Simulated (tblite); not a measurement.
Frequency calculation of C₄H₉NS

The run: frequency calculation of C₄H₉NS (ethanethioamide, n,n-dimethyl-). Method and program: GFN2-xTB harmonic vibrations, gas phase (tblite 0.8.0).

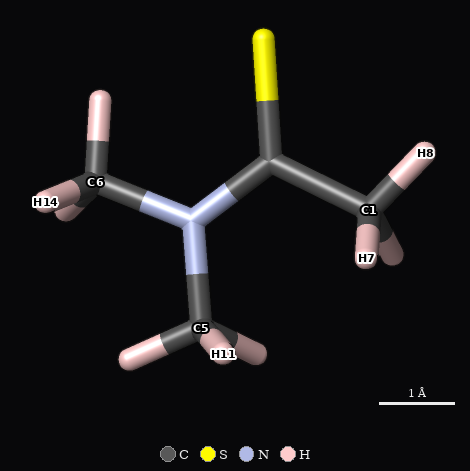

**Figure 1.** The input geometry (stick view, seen at a tilt; atoms are numbered from 1 in the order of the input).

**Input file**
```
{"job": {"kind": "ir", "xc": "GFN2-xTB", "basis": "xTB"}, "charge": 0, "multiplicity": 1}
C      1.813185    -0.689152    -0.370424
C      0.920094     0.497815    -0.187867
S      1.555910     2.015676    -0.297662
N     -0.378321     0.267633     0.058280
C     -0.908931    -1.070915     0.173216
C     -1.315056     1.344209     0.266454
H      1.801680    -1.327680     0.512982
H      2.828771    -0.343278    -0.540802
H      1.497919    -1.285529    -1.226883
H     -0.720151    -1.649796    -0.733411
H     -0.468328    -1.602383     1.020850
H     -1.983635    -1.010439     0.326628
H     -2.149375     1.257006    -0.431973
H     -1.699193     1.322949     1.288958
H     -0.803396     2.289862     0.097831
```

The first line tells a small driver script what to run in tblite; the rest is the geometry in Å.

Command:
```bash
OMP_NUM_THREADS=1 python <driver script> task.json out
```

**Output**
```
mode    cm-1     km/mol
  1      21.2      0.37
  2      89.5      0.73
  3     131.2      1.33
  4     190.9      1.37
  5     252.2      2.10
  6     285.9      5.57
  7     361.1      2.70
  8     415.1      1.21
  9     456.1      5.32
 10     476.5      0.16
 11     702.9      0.91
 12     911.9      5.02
 13     993.4     10.15
 14    1025.8     27.27
 15    1053.2      6.23
 16    1084.6      0.18
 17    1108.4      1.49
 18    1166.1     65.08
 19    1191.9     44.64
 20    1286.3     53.33
 21    1387.0      6.49
 22    1389.3     27.95
 23    1412.6     22.42
 24    1455.2     86.05
 25    1457.2     10.97
 26    1461.3      3.71
 27    1465.3      3.01
 28    1481.5     20.52
 29    1483.5     12.69
 30    1498.9    189.90
 31    2956.7     17.97
 32    2966.0     26.80
 33    2980.8     17.77
 34    2985.6     32.61
 35    2990.3     15.29
 36    3001.0     15.62
 37    3026.6      8.85
 38    3046.8     10.14
 39    3063.1      8.45
ZPE 327.254  H(298)-E 351.333  G(298)-E 241.836 kJ/mol  S 367.25 J/(mol K)
```

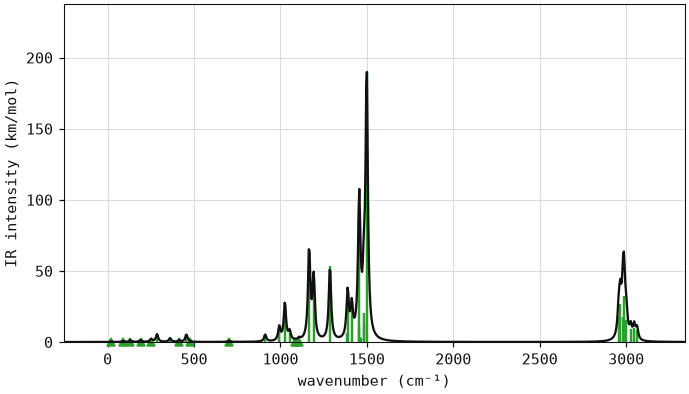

**Figure 2.** Harmonic infrared spectrum, unscaled: sticks (degenerate modes added up, dark ones marked on the axis) with a Lorentzian envelope of 16 cm⁻¹ full width, scaled to the tallest stick. 39 modes from 21 to 3063 cm⁻¹, none imaginary. The strongest line is at 1499 cm⁻¹ (190 km/mol).

**Results in brief**

```csv
quantity,value
outcome,converged
total energy,−525.8129 eV
zero-point energy,78.2160 kcal/mol
hardware,"1 CPU thread, shared host"
peak memory,0.19 GiB
```

The GFN2-xTB harmonic vibrations run behind this (15 atoms in its input) took 0.31 s on one thread of Intel Xeon 6975P-C. The machine was shared with other jobs, which can slow a run.
